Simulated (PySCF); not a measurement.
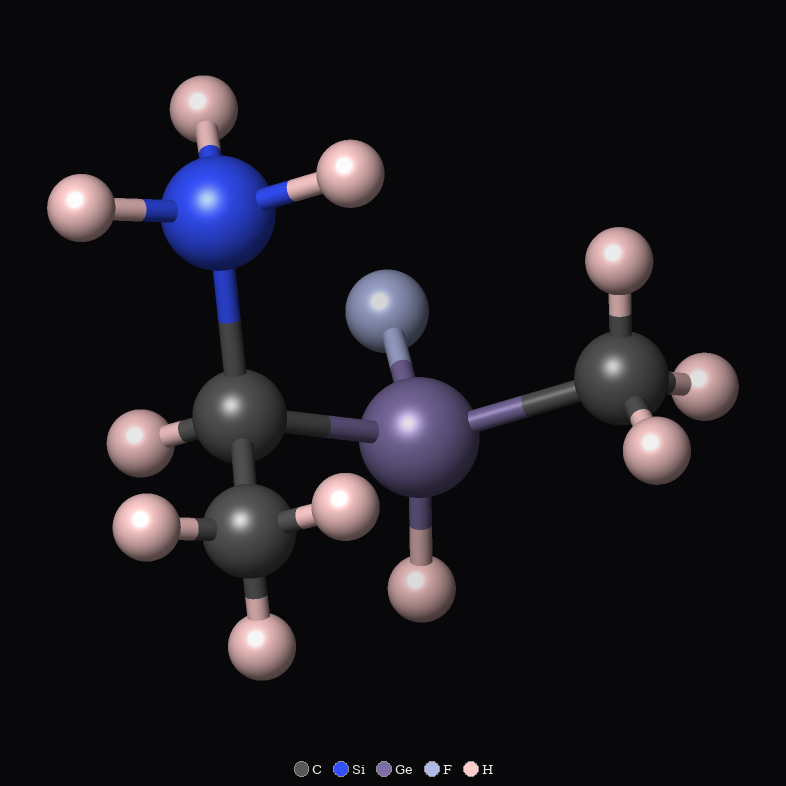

The computed structure is the end point of a GFN2-xTB optimisation. No frequency run is at hand to confirm it as a minimum. Level of theory: CAM-B3LYP/def2-SVPD, gas phase (PySCF 2.14.0). Excitations: vertical, linear response.

Q: Estimate the HOMO energy (Kohn–Sham orbital).

A: −9.42 eV.

Q: What is the dipole moment?

A: 2.94 D.

Q: What is the brightest of the 8 lowest singlets?

A: 8.22 eV.

Q: Give the lowest vertical singlet excitation at this level.

A: 7.13 eV.

The geometry is semi-empirical. Around Ge, Si such bond lengths and angles can be off by a tenth of an ångström or more and by several degrees, and values that hang on the shape move with them.

Time and hardware: the TDDFT CAM-B3LYP/def2-SVPD run behind this (17 atoms in its input) took 1.7 min of wall time on one thread (processor not recorded).
